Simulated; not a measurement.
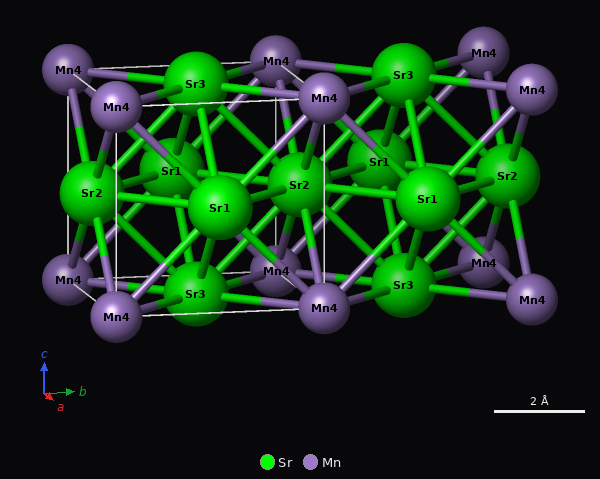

*The structure as given in the input (ball-and-stick view of the cell of the calculation, repeated 1 × 2 × 1, seen slightly off an axis; atoms are numbered from 1 in the order of the input).*

Near neighbours in the crystal (not all of them lie inside the picture): Sr has 4 Mn at 3.37 Å and 8 Sr at 3.37 Å; Mn has 12 Sr at 3.37 Å.

Sr3Mn: single-point calculation

Sr3Mn (Pm-3m, 4 atoms in the cell), computed with DFT PBE, scalar-relativistic, plane waves, PAW, spin-polarised.

The structure was made by swapping elements on the sites of another compound; it need not be a known phase. It belongs to a series of runs on one base structure; here: Cu3Au (L1_2) type (Pm-3m, No. 221). Figures and captions count atoms from 1; the log counts them from 0 in places.

### Input
```yaml
crystal:
  lattice:
    - [4.7662316516, 0.0, 0.0]
    - [0.0, 4.7662316516, 0.0]
    - [0.0, 0.0, 4.7662316516]
  atoms:
    - { symbol: Sr, position: [0.0, 0.5, 0.5] }
    - { symbol: Sr, position: [0.5, 0.0, 0.5] }
    - { symbol: Sr, position: [0.5, 0.5, 0.0] }
    - { symbol: Mn, position: [0.0, 0.0, 0.0], spin: 4.0 }
basis:
  ecutwfc: 420
kpoints:
  mp_grid: { grid: [4, 4, 4] }
hamiltonian:
  xc: pbe
scf:
  occupations: { method: gaussian, width: 0.1 }
  lower_state_search: "off"
output:
  forces: true
  stress: true
  eigenvalues: true
  populations: true
magnetization:
  spin_polarized: true
```

Hardware: 1 thread of Intel Xeon @ 2.90GHz (Ice Lake), 192 GiB of memory available, shared host.

Command:
```bash
dft run input.yaml --threads 1 --pin off --max-ram 2560MiB --backend cpu --events-out ev --progress --plain --runs-dir out
```

### Log
```
Engine: dft, x86_64-unknown-linux-gnu
Pseudopotentials: kind: paw
Pseudopotential: Sr, paw, valence charge 10, recommended cutoff 420 eV (normal), Sr.paw
Pseudopotential: Mn, paw, valence charge 15, recommended cutoff 420 eV (normal), Mn.paw
Functional definition: PBE
  parameter kappa = 0.804
  parameter beta = 0.06672455060314922
  exchange = pbe_x(kappa = kappa, mu = beta*pi^2/3)
  correlation = pbe_c(beta = beta)
Crystal: 4 atoms, lattice volume = 108.274 Å³
Basis set: ecut = 420 eV, 2103 PW (Γ), exchange–correlation on 64×64×64 points (8 copies of the dense FFT grid, shifted against one another)
Bands: 30, of which v1, the nominal top of the filled ones, is band 23 counted from 1 (22 counted from 0)
Symmetry: 48 space group operations
Space group: Pm-3m (ITA 221), of the structure as read, at distance tolerance 4.8e-5 Å
Magnetic group: BNS 221.92 (UNI 1594), of the structure as read, at distance tolerance 4.8e-5 Å
k-points: 10 of 64
Non-local potential: Sr, projectors of the file, l = 0: 3, l = 1: 2, l = 2: 2
Non-local potential: Mn, projectors of the file, l = 0: 3, l = 1: 2, l = 2: 3, l = 3: 1
PAW form: soft (Blöchl's): semilocal exchange-correlation on the pseudo side does not see the compensation charge
PAW one-centre angular grid: Sr, 110 points (default); XC on 64 Gauss nodes
PAW one-centre angular grid: Mn, 590 points (default); XC on 64 Gauss nodes
Initial density: superposition of atomic densities (chi_scale 0.1, normalization cell, long waves kept (reshape's long-wave potential 0.00 eV rms))
Starting moments: Σ|m| = 4 μB on 1 of 4 sites
Initial wavefunctions: pseudopotential atomic-orbital guess
Functional: x = pbe(κ = 0.804, μ = 0.2195149727645171), c = pbe(β = 0.06672455060314922)
SCF iter   1: F=—  HF=-14528.435169 eV  |F-HF|=—  |Δ(HF+E_count)|=         —  Δρ=2.80e-2 (↑2.63e-2 ↓2.80e-2)  dr2=5.40e0  dr2_m=1.56e-2  M=4.151 μB ∫|m|=4.544 μB  β_m=0.30  ethr=3.10e-3  ⟨swp⟩=8.1  Hψ=3066  notcnv=0
preconditioner: auto → Kerker (q_TF=auto, 2.357 Å⁻¹)  [metal: Δε(μ)=0.012 eV  Ē_g=12.470 eV  σ=0.100 eV  W_gap=0.07  n_scr=26 (ndim 8)  ℏωp=19.9 eV  f_vac=0.000  D(μ)=8.32/eV (n_scr^D=80)]
spin=Collinear: Kerker preconditioning applied to the charge; magnetization (m = ρ↑ − ρ↓) channel mixes plain (no charge-response kernel on spin).
SCF iter   2: F=—  HF=-14528.019635 eV  |F-HF|=—  |Δ(HF+E_count)|=   4.16e-1  Δρ=1.55e-2 (↑1.50e-2 ↓1.55e-2)  dr2=6.74e-1  dr2_m=6.98e-3  M=3.570 μB ∫|m|=4.332 μB  β_m=0.30  ethr=3.10e-3  ⟨swp⟩=2.9  Hψ=1459  notcnv=0  defer=20
Mixer restart at iter 2: flushing history
spin-set hold released at iteration 2 (the charge has settled, or the pull on large starting moments outlasts its swing): the magnetisation degrees of freedom join the quasi-Newton model from the next iteration; the mixer history was flushed
SCF iter   3: F=—  HF=-14527.987030 eV  |F-HF|=—  |Δ(HF+E_count)|=   3.26e-2  Δρ=8.99e-3 (↑4.96e-3 ↓8.99e-3)  dr2=4.54e-1  dr2_m=9.38e-3  M=3.750 μB ∫|m|=4.584 μB  β_m=0.28  ethr=1.50e-3  ⟨swp⟩=2.5  Hψ=996  notcnv=0  defer=22
SCF iter   4: F=—  HF=-14527.963334 eV  |F-HF|=—  |Δ(HF+E_count)|=   2.37e-2  Δρ=4.74e-3 (↑4.74e-3 ↓4.20e-3)  dr2=1.04e-1  dr2_m=3.25e-3  M=3.635 μB ∫|m|=4.534 μB  β_m=0.52  ethr=1.01e-3  ⟨swp⟩=2.0  Hψ=748  notcnv=0  defer=22
SCF iter   5: F=—  HF=-14527.973209 eV  |F-HF|=—  |Δ(HF+E_count)|=   9.87e-3  Δρ=4.19e-3 (↑1.60e-3 ↓4.19e-3)  dr2=3.07e-2  dr2_m=2.89e-3  M=3.485 μB ∫|m|=4.571 μB  β_m=0.82  ethr=2.32e-4  ⟨swp⟩=2.0  Hψ=909  notcnv=0  defer=22
SCF iter   6: F=—  HF=-14527.972261 eV  |F-HF|=—  |Δ(HF+E_count)|=   9.48e-4  Δρ=3.31e-4 (↑2.43e-4 ↓3.31e-4)  dr2=2.63e-4  dr2_m=4.38e-5  M=3.450 μB ∫|m|=4.608 μB  β_m=0.81  ethr=6.81e-5  ⟨swp⟩=2.0  Hψ=802  notcnv=0  defer=23
SCF iter   7: F=—  HF=-14527.972459 eV  |F-HF|=—  |Δ(HF+E_count)|=   1.98e-4  Δρ=3.96e-4 (↑2.43e-4 ↓3.96e-4)  dr2=3.85e-4  dr2_m=1.24e-5  M=3.438 μB ∫|m|=4.622 μB  β_m=0.81  ethr=5.85e-7  ⟨swp⟩=2.1  Hψ=968  notcnv=0  defer=23
SCF iter   8: F=—  HF=-14527.972502 eV  |F-HF|=—  |Δ(HF+E_count)|=   4.33e-5  Δρ=2.37e-4 (↑9.45e-5 ↓2.37e-4)  dr2=1.23e-4  dr2_m=1.01e-5  M=3.418 μB ∫|m|=4.625 μB  β_m=0.90  ethr=5.85e-7  ⟨swp⟩=2.0  Hψ=806  notcnv=0  defer=23
SCF iter   9: F=—  HF=-14527.972512 eV  |F-HF|=—  |Δ(HF+E_count)|=   9.75e-6  Δρ=8.06e-5 (↑5.50e-5 ↓8.06e-5)  dr2=2.03e-5  dr2_m=1.22e-6  M=3.413 μB ∫|m|=4.628 μB  β_m=0.95  ethr=2.74e-7  ⟨swp⟩=1.2  Hψ=593  notcnv=0  defer=23
SCF iter  10: F=—  HF=-14527.972512 eV  |F-HF|=—  |Δ(HF+E_count)|=   6.30e-7  Δρ=4.39e-5 (↑9.02e-6 ↓4.39e-5)  dr2=2.71e-6  dr2_m=5.82e-7  M=3.408 μB ∫|m|=4.631 μB  β_m=0.98  ethr=4.52e-8  ⟨swp⟩=2.0  Hψ=712  notcnv=0  defer=25
SCF iter  11: F=—  HF=-14527.972512 eV  |F-HF|=—  |Δ(HF+E_count)|=   1.66e-7  Δρ=2.34e-5 (↑6.54e-6 ↓2.34e-5)  dr2=1.13e-6  dr2_m=8.31e-8  M=3.407 μB ∫|m|=4.632 μB  β_m=0.90  ethr=6.03e-9  ⟨swp⟩=1.4  Hψ=596  notcnv=0  defer=25
SCF iter  12: F=-14527.972512 eV  HF=-14527.972512 eV  |F-HF|=7.49e-8  |Δ(HF+E_count)|=   1.68e-8  Δρ=5.99e-6 (↑2.59e-6 ↓5.99e-6)  dr2=9.06e-8  dr2_m=4.24e-9  M=3.407 μB ∫|m|=4.632 μB  ethr=2.22e-10  ⟨swp⟩=9.3  Hψ=2849  notcnv=0
SCF 1 converged in 12 iterations: F = -14527.972512 eV  dr2 = 9.06e-8
  greatest PAW one-centre occupation: 1.002 electrons in one spin orbital (limit 2), on the Mn atom at site 3 (counted from 0), in its partial waves of l = 1
```

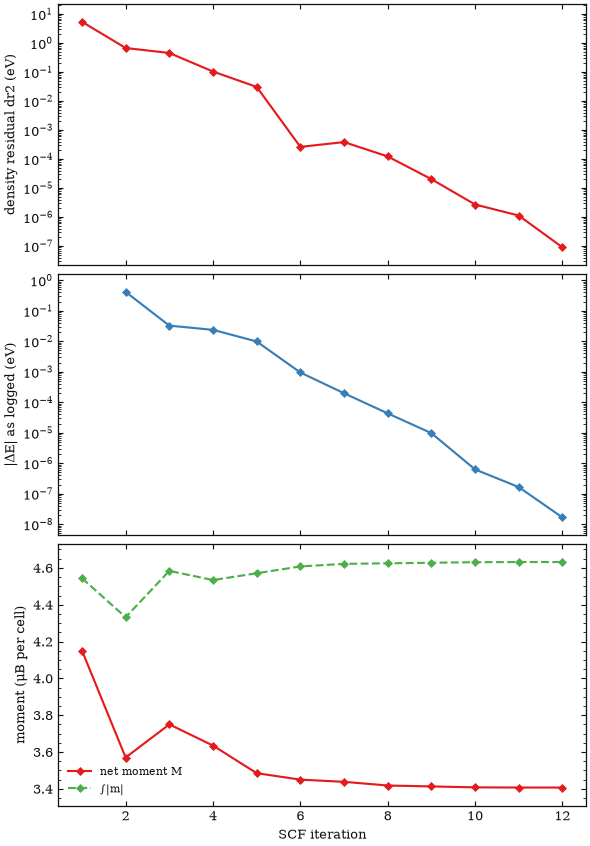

*Convergence of the self-consistent field: density residual dr2, size of the energy change and magnetic moment against the SCF iteration.*

The residual falls almost steadily, with no more than small rises. The net moment goes from 4.2 to 3.4 μB per cell.

```
SCF converged after 12 iterations
Magnetization: 3.4065 μB (24.2033 up, 20.7967 down)
Absolute magnetization: 4.6320 μB (∫|ρ↑−ρ↓|, with the PAW one-centre terms)
Spin contamination: 0.5867 ħ² per cell (⟨S²⟩ above its minimum at these occupations)
Per-site moments (μB) at R_I (Å): [(-0.11621387575592636, 1.3902218226403313), (-0.11621387575592616, 1.3902218226403313), (-0.11621387575592651, 1.3902218226403313), (3.9408385770950467, 1.3902218226403313)]
Free energy (F): -14527.972512 eV
Harris-Foulkes:  -14527.972512 eV  (|F-HF|=7.49e-8)
Internal energy: -14527.946749 eV  (E = F + TS)
E sigma→0 (E₀):  -14527.959630 eV
Entropy (-TS):   -0.025762 eV (-6.441 meV/atom)
Fermi energy:    10.528889 eV
--- Per-component energies (eV) ---
  E_band       = -522.944476
  E_kinetic    = 1045.861527
  E_local      = -4310.347354  (includes V_loc(G=0)·N_el)
  E_nonlocal   = 857.624762
  E_hartree    = 1471.658389
  E_xc         = -634.085672
  E_vxc        = -632.508808  (∫ρ·V_xc dr)
  E_paw        = -9388.584726  (= ΣΔE_a)
  E_vpaw       = -426.908526  (= ΣTr[D̂ρ^β])
  E_aug_tail   = -0.000013  (compensation charges beyond the density's cutoff)
  E_ewald      = -3570.073661
  E_smearing   = -0.025762  (= −TS)
  E_closure    = -0.000000  (closes the sum)
  Σ components = -14527.972512   (vs F -14527.972512, Δ=0.00e0)
--- Forces (eV/Å), atoms counted from 1 ---
  atom   1  Sr     0.00000000     0.00000000     0.00000000
  atom   2  Sr    -0.00000000    -0.00000000     0.00000000
  atom   3  Sr     0.00000000    -0.00000000     0.00000000
  atom   4  Mn    -0.00000000     0.00000000     0.00000000
  max |Σ_I F_I| component: 1.54e-29 eV/Å
--- Stress (GPa, compression-positive) ---
       12.352043       0.000000       0.000000
        0.000000      12.352043       0.000000
        0.000000       0.000000      12.352043
  P = ⅓ Tr σ = 12.3520 GPa (123.520 kbar)
--- Band table (eV; the first three rows and the last of 20) ---
  k-point 0 ↑: bands = ["-70.6020", "-39.3474", "-39.3474", "-39.3474", "-24.9869", "-24.7166", "-24.7166", "-7.5625", "-7.5625", "-7.5625", "-6.7733", "-6.7733", "-6.7733", "-6.4512", "-6.4512", "-6.4512", "5.7074", "7.6080", "7.6080", "7.8801", "7.8801", "7.8801", "8.4505", "11.4799", "11.4799", "11.5687", "11.5687", "11.5687", "13.1617", "13.1617"]
  k-point 1 ↑: bands = ["-70.6020", "-39.3475", "-39.3474", "-39.3474", "-24.9528", "-24.7513", "-24.7160", "-7.4782", "-7.4782", "-7.4336", "-6.8185", "-6.8185", "-6.7959", "-6.6546", "-6.5082", "-6.5082", "6.2873", "7.7499", "7.7514", "7.9211", "7.9894", "7.9894", "8.9250", "10.3367", "11.4127", "11.4127", "11.6408", "11.9617", "13.1135", "13.1135"]
  k-point 2 ↑: bands = ["-70.6020", "-39.3475", "-39.3474", "-39.3474", "-24.8973", "-24.8073", "-24.7154", "-7.3632", "-7.3632", "-7.0848", "-7.0760", "-6.9048", "-6.9048", "-6.8184", "-6.5547", "-6.5547", "7.2547", "7.8845", "7.9631", "8.1121", "8.1121", "8.2836", "8.2843", "9.9304", "11.1328", "11.1328", "11.7304", "12.8447", "13.5747", "13.5747"]
  k-point 9 ↓: bands = ["-66.6762", "-35.4919", "-35.4919", "-35.4919", "-24.8526", "-24.8526", "-24.8526", "-8.1377", "-7.5146", "-7.5146", "-7.5146", "-6.5936", "-6.5936", "-6.4644", "-6.4644", "-6.4644", "7.8273", "9.3555", "9.3555", "9.3555", "11.4133", "11.4133", "11.7780", "11.7780", "11.7780", "11.9383", "11.9383", "11.9383", "13.0460", "13.5689"]
--- Löwdin populations: 4 sites ---
  site symbol       q [e]    m [muB]
     0     Sr      9.1356    -0.0741
     1     Sr      9.1356    -0.0741
     2     Sr      9.1356    -0.0741
     3     Mn     15.2965     4.0149
  spilling = 0.051036 (of n_electrons = 45.000000)
```

### File populations.tsv
```
# site	symbol	l	j	q_up	q_dn
# orbitals = lowdin
# n_electrons = 45.000000
# spilling = 0.051036
0	Sr	0_4S	-	0.982723	0.984716
0	Sr	0_5S	-	0.557136	0.631148
0	Sr	1_4P	-	2.990911	2.989000
1	Sr	0_4S	-	0.982723	0.984716
1	Sr	0_5S	-	0.557136	0.631148
1	Sr	1_4P	-	2.990911	2.989000
2	Sr	0_4S	-	0.982723	0.984716
2	Sr	0_5S	-	0.557136	0.631148
2	Sr	1_4P	-	2.990911	2.989000
3	Mn	0_3S	-	0.999731	0.999774
3	Mn	0_4S	-	0.803735	0.721502
3	Mn	1_3P	-	2.999414	2.999022
3	Mn	2_3D	-	4.852830	0.920475
```

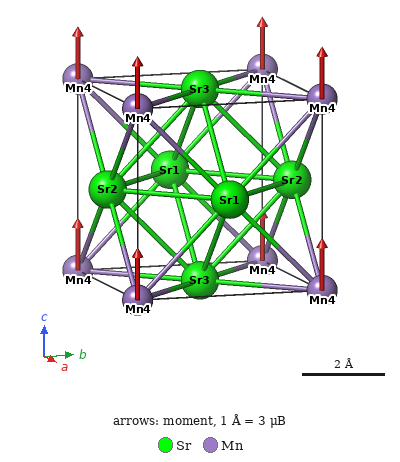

*Magnetic moments of the sites as red arrows (ball-and-stick view of the cell of the calculation, seen slightly off an axis; atoms are numbered from 1 in the order of the input); small moments hardly show. The run is collinear, so the axis drawn is arbitrary.*

Site moments: Mn4 (3.94 μB); all 3 Sr atoms (−0.12 μB). They are counted near the atoms and needn't add up to the moment of the cell.

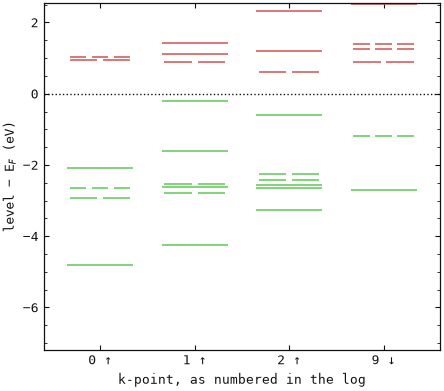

*Kohn–Sham levels near the Fermi level (dotted) at the few k-points that the log prints; levels within 0.02 eV of each other stand side by side.*

The system is metallic on the full mesh.

### Results in brief

```json
{"quantity": "outcome", "value": "converged"}
{"quantity": "space group (tolerance 0.01 Å)", "value": "Pm-3m (221)"}
{"quantity": "electrons treated", "value": "45"}
{"quantity": "free energy", "value": "−14527.9725 eV"}
{"quantity": "Fermi energy", "value": "10.529 eV"}
{"quantity": "gap on the k-point mesh", "value": "none (metallic)"}
{"quantity": "net moment of the cell", "value": "3.41 μB"}
{"quantity": "integrated absolute moment", "value": "4.63 μB"}
{"quantity": "pressure", "value": "12.35 GPa"}
{"quantity": "largest force (length of the vector)", "value": "under 0.001 eV/Å"}
{"quantity": "wall time", "value": "5.7 s"}
{"quantity": "peak memory", "value": "0.42 GiB"}
```

### Notes

The cell is under a pressure of 12.4 GPa at this level, so it is not at its equilibrium volume.
